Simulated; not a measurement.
Cl···C2H4···HF (charge −1)

Input file:

```
crystal:
  periodic: [false, false, false]
  atoms:
    - {symbol: Cl, position_ang: [3.010498, -0.378631, -2.058642]}
    - {symbol: C, position_ang: [0.393642, -0.039433, -0.303950]}
    - {symbol: C, position_ang: [-0.012781, -0.269815, 0.943921]}
    - {symbol: H, position_ang: [-1.690409, 0.515370, 0.112730]}
    - {symbol: F, position_ang: [-2.580595, 0.828134, 0.029897]}
    - {symbol: H, position_ang: [0.326402, -0.782169, -1.089318]}
    - {symbol: H, position_ang: [0.867768, 0.886644, -0.604900]}
    - {symbol: H, position_ang: [-0.432073, -1.227192, 1.239149]}
    - {symbol: H, position_ang: [0.117547, 0.467092, 1.731014]}
basis:
  gaussian: {orbitals: "def2-TZVPPD.json"}
total_charge: -1
hamiltonian: {xc: pbe0, dispersion: d4}
output: {orbitals: {seedname: orbitals}}
```

Launched as:

```sh
dft run in.yaml --threads 4 --pin off --events-out ev --progress --plain --max-ram 9574MiB
```

The product side of a reaction path; geometry: PBE0-D4/def2-TZVPD.

These are results of RKS PBE0-D4/def2-TZVPPD, not measurements.

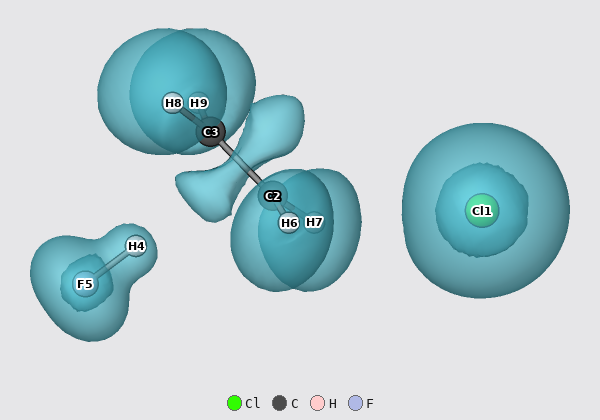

Figure 1. Isosurface of the ELF at 0.75 (cyan), seen at a tilt. Core shells and regions of very low density are left out.

Identify the bonds, lone pairs and shells in this picture.

Answer. The surface consists of one region between bonded C–C atoms (shared pairs), four regions around hydrogen nuclei, one region wrapped around Cl (its valence shell) and one joined region spread over several atoms (F, H), in which their bonds and any lone pairs are merged. Profiles from the grid: C3···H4 (2.03 Å): the ELF dips to about 0.20 between them. Cl1···H7 (2.88 Å): the ELF dips to about 0.05 between them: a non-bonded, intermolecular contact.

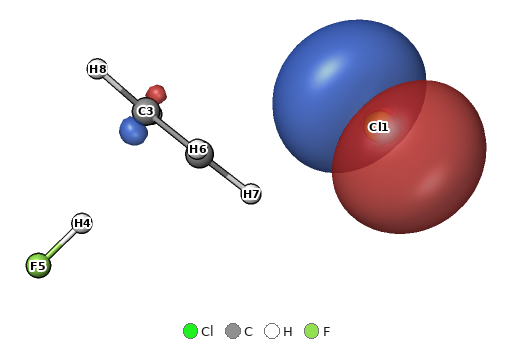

Figure 2. The HOMO at ±0.1 Å⁻³ᐟ² (blue and red are the two phases), seen at a tilt.

Describe this orbital and give its energy.

Answer. Its weight (Hirshfeld) is mainly on Cl1 (about 95 %); largely a lone pair of Cl1. Its energy is −1.60 eV.

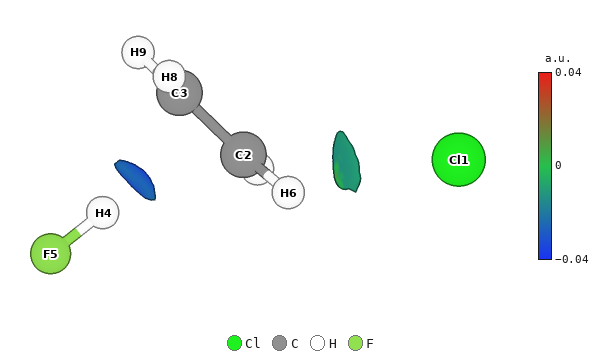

Figure 3. Non-covalent interaction (NCI) plot: the surface where the reduced density gradient is 0.4, for densities under 0.05 a.u., coloured by sign(λ₂)ρ; seen at a tilt.

What holds or crowds the atoms apart from the covalent bonds?

Answer.
- H4···C3 (2.0 Å): an attractive contact (blue)
- Between C2 and H7 on one side and Cl1 on the other: a weakly attractive contact (blue-green)

Time and hardware: the PBE0-D4/def2-TZVPPD run behind this (9 atoms in its input) took 1.8 s on 4 threads of virtual AMD Turin. The host was shared, so the time is rough. The program was a development build.
